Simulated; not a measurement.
# Phonon sideband, S = 29.2

A model of a colour centre with displaced harmonic modes; the modes are chosen for illustration and stand for no material. The left panel shows one vibration and how strongly an electronic transition excites it, the right one the spectrum that follows, at 0 K and 150 K. The transition without any vibration lies at 5.690 eV (dashed).

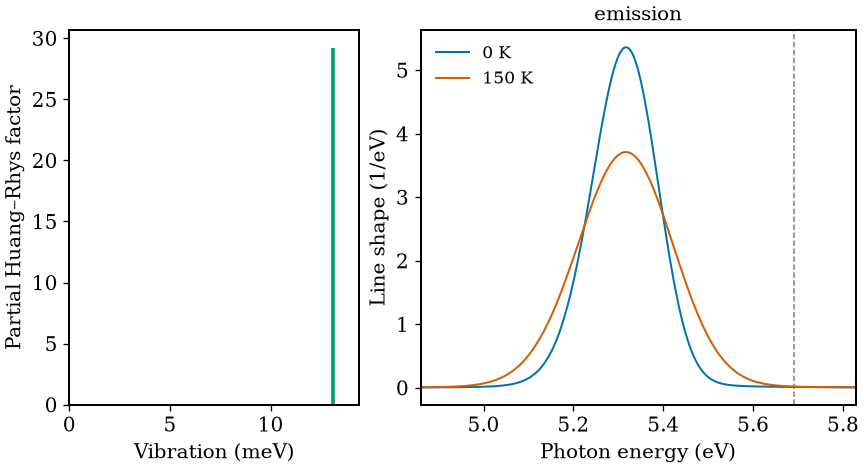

The Huang–Rhys factor is 29.20, the mean number of quanta that the transition leaves behind at low temperature, and the relaxation energy 0.38 eV. At absolute zero the zero-phonon line has a share exp(−29.20) = 2.1 × 10⁻¹³ of the line shape, before the factor of the photon energy that emission and absorption add, so the spectrum is all sideband. From 0 K to 150 K the emission's width at half height goes from 168 to 244 meV.

Unless a measurement is named, the values are calculated.

The run (sum-sidebands (post-processing)) took 1.8 s on 1 thread of Arm Neoverse N1, shared host.
